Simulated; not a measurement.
# RbH seen along its three axes

RbH (space group P6₃/mmc, No. 194), with a = 4.947 Å and c = 5.892 Å. This is the relaxed structure, by PBEsol.

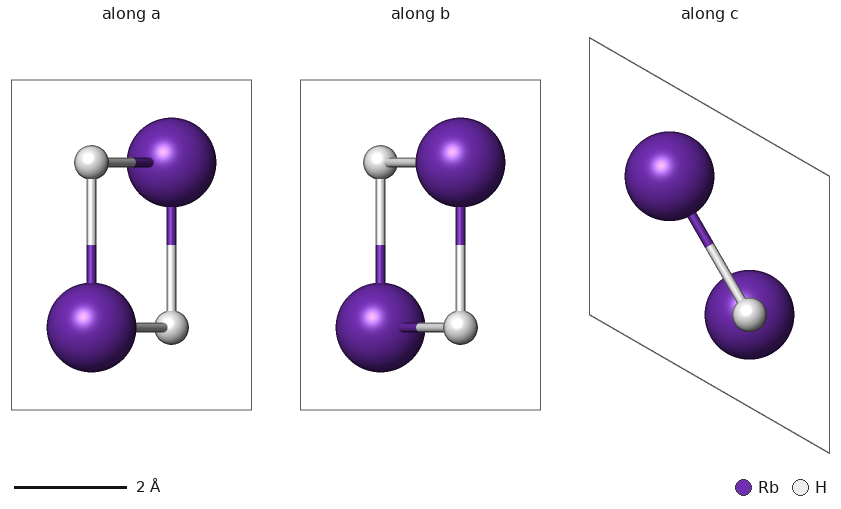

Down c the outline of the cell is a rhombus with angles of 60° and 120°, 4.95 Å on a side. The other two views show the cell's height c = 5.89 Å.

Atoms that lie behind one another merge in such a view: the 4 balls drawn show at 4 places down a, 4 places down b and 2 places down c.

The structure was constructed for the calculation and doesn't come from an experiment.

Run time: 10 s on 4 threads of Intel Xeon Platinum 8488C (Sapphire Rapids), shared host (cell relaxation, PBEsol, RbH, 4 atoms, k-mesh 6×6×4, cutoff 420 eV).
